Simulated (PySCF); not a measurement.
## NMR shielding calculation of C$_{6}$H$_{10}$N$_{2}$

The run: NMR shielding calculation of C$_{6}$H$_{10}$N$_{2}$. Method and program: GIAO PBE0/pcSseg-1 NMR shielding, non-relativistic, gas phase (PySCF 2.14.0).

The geometry comes from this level: GFN2-xTB. Figures and captions count atoms from 1; the log counts them from 0 in places.

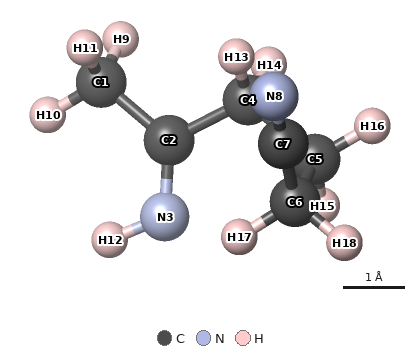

The structure (ball-and-stick view, seen at a tilt; atoms are numbered from 1 in the order of the input). Bond lengths as drawn: C–C 1.44 to 1.53 Å, C–H 1.09 Å, C–N 1.14 to 1.26 Å and H–N 1.02 Å.

Input
```
{"job": {"kind": "nmr", "xc": "PBE0", "basis": "pcSseg-1"}, "charge": 0, "multiplicity": 1}
C     -2.395945     0.421566     0.472935
C     -1.161868    -0.238955    -0.078783
N     -0.969460    -1.478437    -0.179704
C     -0.091784     0.714872    -0.534695
C      1.188366     0.033324    -1.013100
C      1.929286    -0.664446     0.134711
C      2.269305     0.263899     1.178336
N      2.524736     1.020084     1.998107
H     -2.786508     1.148546    -0.236680
H     -3.169320    -0.312134     0.693554
H     -2.144332     0.952382     1.390222
H     -1.739414    -2.063664     0.138305
H      0.136890     1.399836     0.287139
H     -0.506012     1.316828    -1.348614
H      0.934499    -0.717971    -1.761033
H      1.841638     0.780238    -1.469857
H      1.282762    -1.441205     0.550337
H      2.848402    -1.128445    -0.232838
```

The first line tells a small driver script what to run in PySCF; the rest is the geometry in Å.

Run on 1 CPU thread, shared host.

Launched with:
```bash
OMP_NUM_THREADS=1 python <driver script> task.json out
```

Output
```
coarse grid: 14840 points
cycle   1  E = -343.5619014241  dE =  9.650e-01  |g| = 5.729e-01  |ddm| = 3.786e+00
cycle   2  E = -343.4202824016  dE =  1.416e-01  |g| = 1.007e+00  |ddm| = 1.443e+00
cycle   3  E = -343.6353051336  dE = -2.150e-01  |g| = 1.788e-01  |ddm| = 9.038e-01
cycle   4  E = -343.6421418868  dE = -6.837e-03  |g| = 5.486e-02  |ddm| = 1.604e-01
cycle   5  E = -343.6426150090  dE = -4.731e-04  |g| = 2.907e-02  |ddm| = 5.649e-02
cycle   6  E = -343.6427994531  dE = -1.844e-04  |g| = 4.129e-03  |ddm| = 2.775e-02
cycle   7  E = -343.6428032050  dE = -3.752e-06  |g| = 1.137e-03  |ddm| = 4.252e-03
final grid: 142952 points
cycle   8  E = -343.6880649177  dE = -4.431e-05  |g| = 8.670e-03  |ddm| = 3.671e-02
cycle   9  E = -343.6880613428  dE =  3.575e-06  |g| = 9.589e-03  |ddm| = 1.708e-02
cycle  10  E = -343.6880839700  dE = -2.263e-05  |g| = 7.007e-04  |ddm| = 9.147e-03
cycle  11  E = -343.6880840595  dE = -8.952e-08  |g| = 3.492e-04  |ddm| = 8.632e-04
cycle  12  E = -343.6880840820  dE = -2.253e-08  |g| = 1.373e-04  |ddm| = 3.522e-04
cycle  13  E = -343.6880840858  dE = -3.737e-09  |g| = 4.560e-05  |ddm| = 1.256e-04
cycle  14  E = -343.6880840861  dE = -3.936e-10  |g| = 1.900e-05  |ddm| = 3.868e-05
```

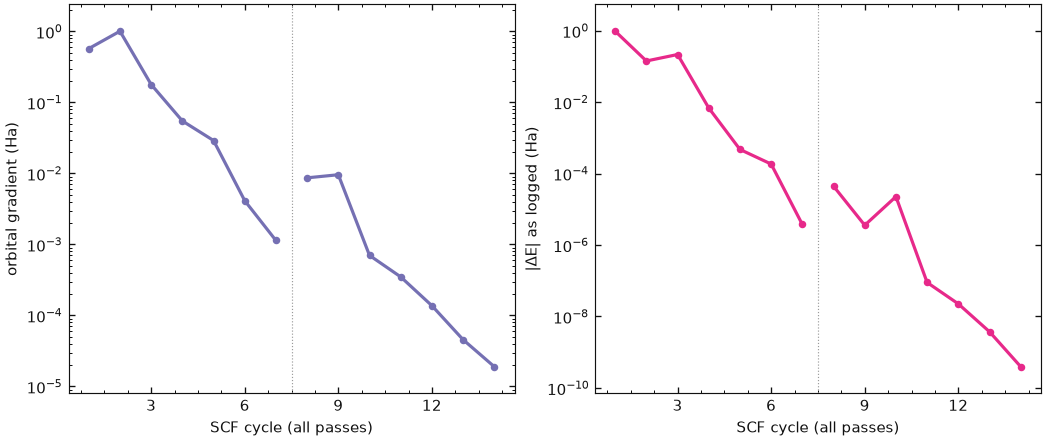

Convergence of the self-consistent field: orbital gradient and size of the energy change against the SCF cycle. The dotted line marks the change from a coarse to the final integration grid. The first 7 cycles use a coarse grid, the final grid takes over at cycle 8, and the field converges after 14 cycles in all.

```
converged SCF energy = -343.6880840861

GIAO shielding tensors (ppm)
atom      isotropic    diamagn.    paramagn.     s11        s22        s33       span
  0 C      154.888     249.964     -95.075    127.875    144.646    192.144     64.269
  1 C        5.380     255.094    -249.714   -105.817    -11.388    133.345    239.162
  2 N      -71.206     324.301    -395.507   -365.201    -59.054    210.636    575.837
  3 C      149.627     253.142    -103.515    131.706    144.219    172.956     41.250
  4 C      162.510     247.441     -84.931    155.099    161.849    170.581     15.482
  5 C      171.655     249.785     -78.130    155.028    175.323    184.613     29.585
  6 C       61.600     261.298    -199.699    -56.563    -50.891    292.253    348.816
  7 N      -29.778     340.619    -370.398   -203.271   -189.090    303.027    506.298
  8 H       29.536      29.470       0.066     25.753     28.929     33.927      8.174
  9 H       30.087      29.802       0.285     26.578     28.391     35.292      8.714
 10 H       29.424      30.389      -0.965     25.991     28.751     33.530      7.539
 11 H       21.586      32.869     -11.283     14.714     24.818     25.226     10.512
 12 H       28.979      34.629      -5.650     24.704     30.642     31.590      6.886
 13 H       29.499      32.481      -2.983     24.589     29.138     34.770     10.182
 14 H       29.393      31.258      -1.865     25.499     27.213     35.467      9.968
 15 H       30.188      30.548      -0.360     25.030     28.695     36.838     11.808
 16 H       28.172      30.443      -2.271     22.480     28.461     33.574     11.095
 17 H       29.602      26.631       2.970     24.037     27.973     36.796     12.759
```

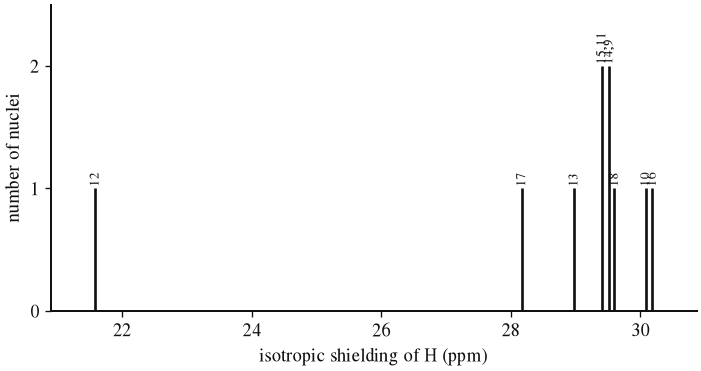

Isotropic shieldings of the hydrogen nuclei in this fixed geometry, labelled by atom number; shielding grows to the right, so chemical shift grows to the left. The least shielded is H12 (21.6 ppm), the most shielded H16 (30.2 ppm).

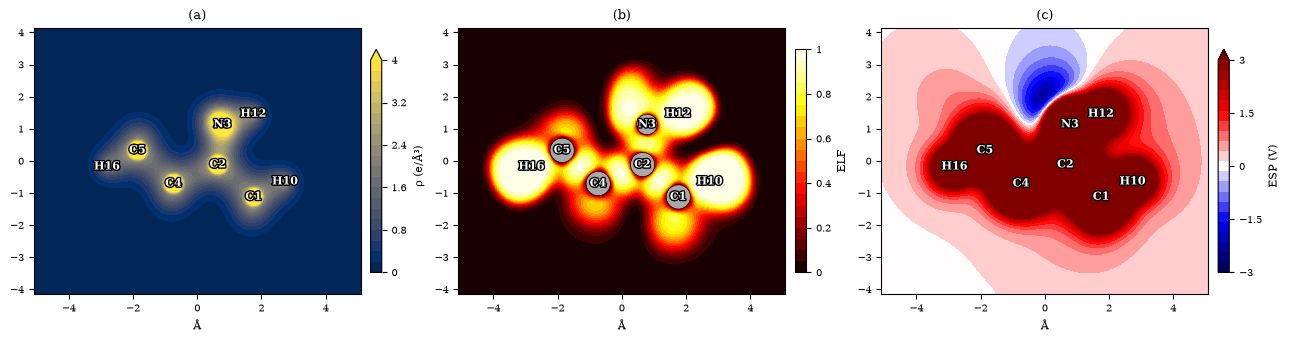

(a) electron density; (b) electron localisation function; (c) molecular electrostatic potential on the plane of atoms C2, C4 and C5. Grey discs, where drawn, cover atomic cores. Atoms in the plane: C, N and H. C–C (1.50 Å): ρ is about 1.7 e/Å³ halfway; the ELF peaks at about 0.95 between the atoms, which marks a covalent bond.

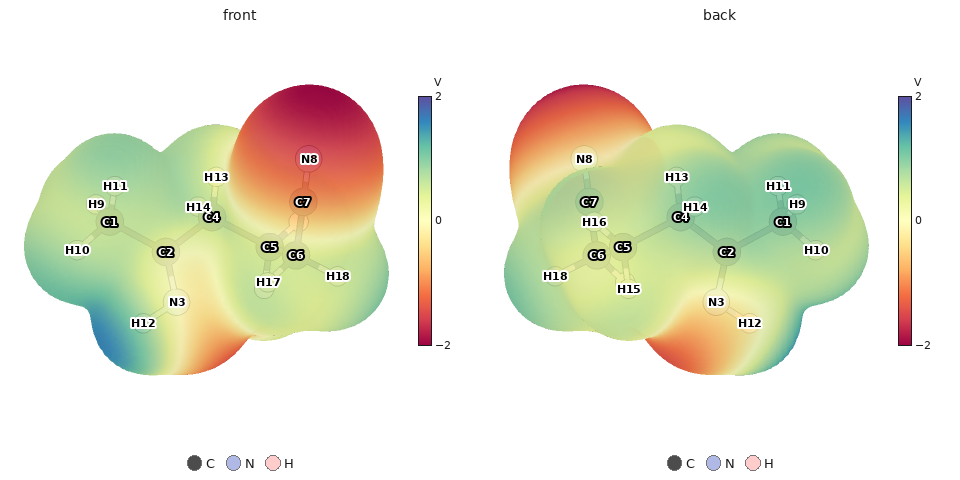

The electrostatic potential painted on the density surface at 0.002 e/bohr³, seen face on and from behind; the colour scale runs from red (negative) to blue (positive). A positive charge is drawn to the negative regions and a negative charge to the positive ones. Its dipole moment is 3.98 D.

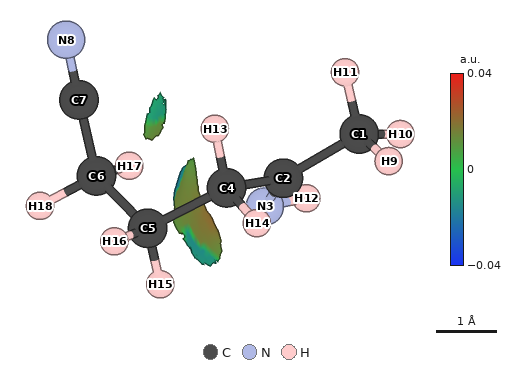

Non-covalent interaction (NCI) plot: the surface where the reduced density gradient is 0.5, for densities under 0.05 a.u., coloured by sign(λ₂)ρ; seen at an oblique angle.

Summary

| quantity | value |
| --- | --- |
| outcome | converged |
| total energy | −343.688084 hartree |
| HOMO | −7.62 eV |
| LUMO | −0.09 eV |
| dipole moment | 3.98 D |
| isotropic shielding, C | 5.4 to 171.7 ppm |
| isotropic shielding, N | −71.2 to −29.8 ppm |
| isotropic shielding, H | 21.6 to 30.2 ppm |
| wall time | 54 s |
| peak memory | 0.99 GiB |

Hardware used: one thread of Arm Neoverse N1. The machine was shared with other jobs.
